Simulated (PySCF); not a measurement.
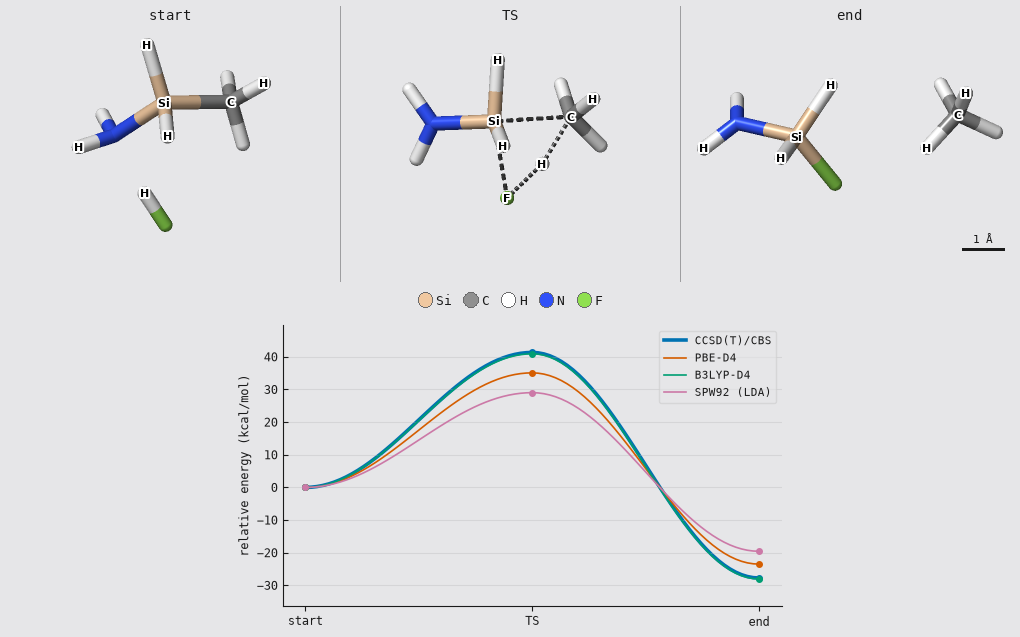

A reaction step of CH₈FNSi, with its energy diagram. The picture is a stick view, seen at a tilt. Dashed sticks mark bonds that form or break.

Stationary points at PBE0-D4/def2-TZVP, single-point energies with CCSD(T)/CBS, PBE-D4, B3LYP-D4, SPW92 (LDA) (def2-TZVPP where no basis is named; PySCF 2.14.0). The energies are electronic, without zero-point or thermal terms, and both ends are the minima reached downhill from the saddle, with any fragments still in contact. CCSD(T)/CBS stands for a frozen-core estimate: MP2 correlation extrapolated from def2-TZVPP and def2-QZVPP, CCSD(T) minus MP2 from the smaller set.

### Describe the step and its energetics.

Counted by bonded pieces, the start holds CH₇NSi + HF and the end holds CH₄ + SiH₄NF. From the start over the saddle to the end, bonds form: F–Si (3.48 → 1.99 → 1.61 Å), C–H (3.09 → 1.33 → 1.09 Å). Bonds break: C–Si (1.86 → 2.10 → 4.32 Å), F–H (0.96 → 1.20 → 2.59 Å). The saddle has one imaginary mode, 954i cm⁻¹. With CCSD(T)/CBS the barrier is 41.3 kcal/mol from the start and 69.1 kcal/mol from the end, and the end lies 27.7 kcal/mol below the start.

| level | barrier from the start (kcal/mol) | barrier from the end (kcal/mol) | the end less the start (kcal/mol) |
| --- | --- | --- | --- |
| CCSD(T)/CBS | 41.3 | 69.1 | −27.7 |
| PBE-D4 | 35.1 | 58.6 | −23.5 |
| B3LYP-D4 | 40.9 | 69.0 | −28.0 |
| SPW92 (LDA) | 29.0 | 48.6 | −19.6 |

Against CCSD(T)/CBS, B3LYP-D4 comes closest on the barrier from the start (−0.4 kcal/mol) and SPW92 (LDA) misses most (−12.3 kcal/mol).

Run times: 12 of the runs behind this (PySCF; inputs of 12 atoms) took 5.6 s to 2.8 min of wall time each (median 7.9 s), on 4 threads of AMD EPYC 9R45. For example: B3LYP-D4/def2-TZVPP (3 runs), 7.4 to 7.8 s each; PBE-D4/def2-TZVPP (3 runs), 8 to 8.5 s each; PBE0-D4/def2-TZVP vibrational analysis (3 runs), 2.4 to 2.8 min each. Each time covers all that its run computed. The hosts were shared with other jobs, which can slow a run.
